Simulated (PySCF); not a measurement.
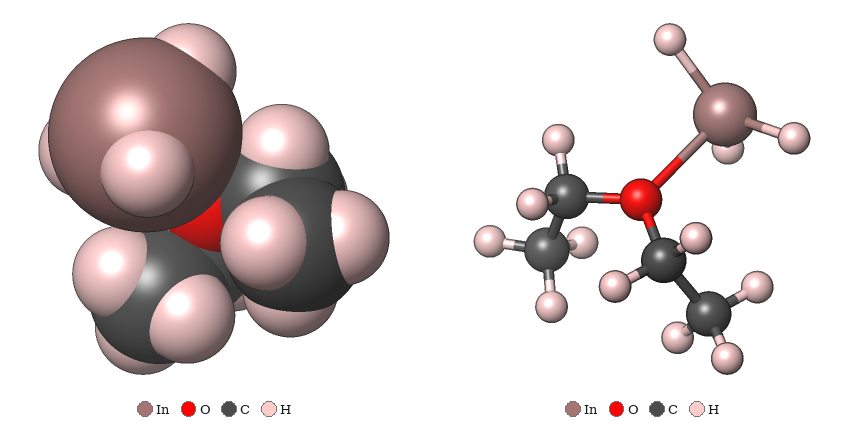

The picture comes from a calculation with PySCF.

Two views of one molecule.

What does the picture show?

Formula C₄H₁₃InO. The point group is C1. Coordination, clear cases only: 1 O trigonal planar; 4 C tetrahedral.

A run of the PBE0-D3(BJ)/def2-SVP geometry optimisation behind this (19 atoms in its input) needed 4.1 min of wall time on one thread of Arm Neoverse V2, with a peak memory of 0.68 GiB. The host was shared with other jobs.
